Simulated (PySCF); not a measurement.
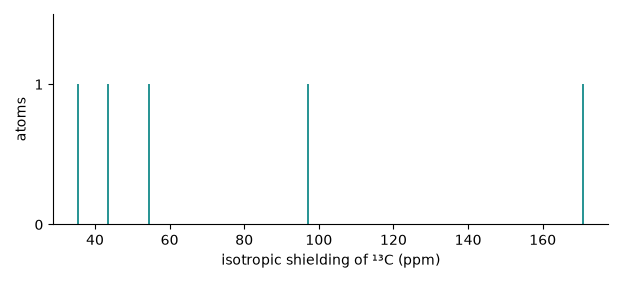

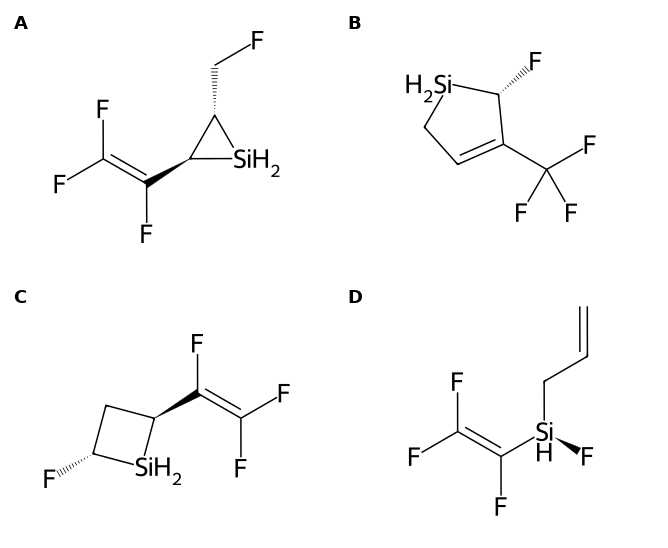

The sticks are computed shieldings of one of the molecules, for one fixed geometry (GFN2-xTB) with near-equal lines merged to their mean. Low shielding means a high chemical shift. Method: GIAO PBE0/pcSseg-1 NMR shielding, non-relativistic, gas phase (PySCF 2.14.0).

> Which molecule gives this pattern?

B, `F[C@H]1[SiH2]CC=C1C(F)(F)F`. Its 5 C atoms give lines at 35.6, 43.5, 54.4, 97.1, 170.8 ppm.

The geometry is semi-empirical. Around Si such bond lengths and angles can be off by a tenth of an ångström or more and by several degrees, and values that hang on the shape move with them.

Timing: 4 timed runs behind this (PBE0/pcSseg-1 NMR shielding; inputs of 16 atoms) took 69 to 83 s of wall time each, on one thread of Arm Neoverse N1. The hosts were shared with other jobs, which can slow a run.
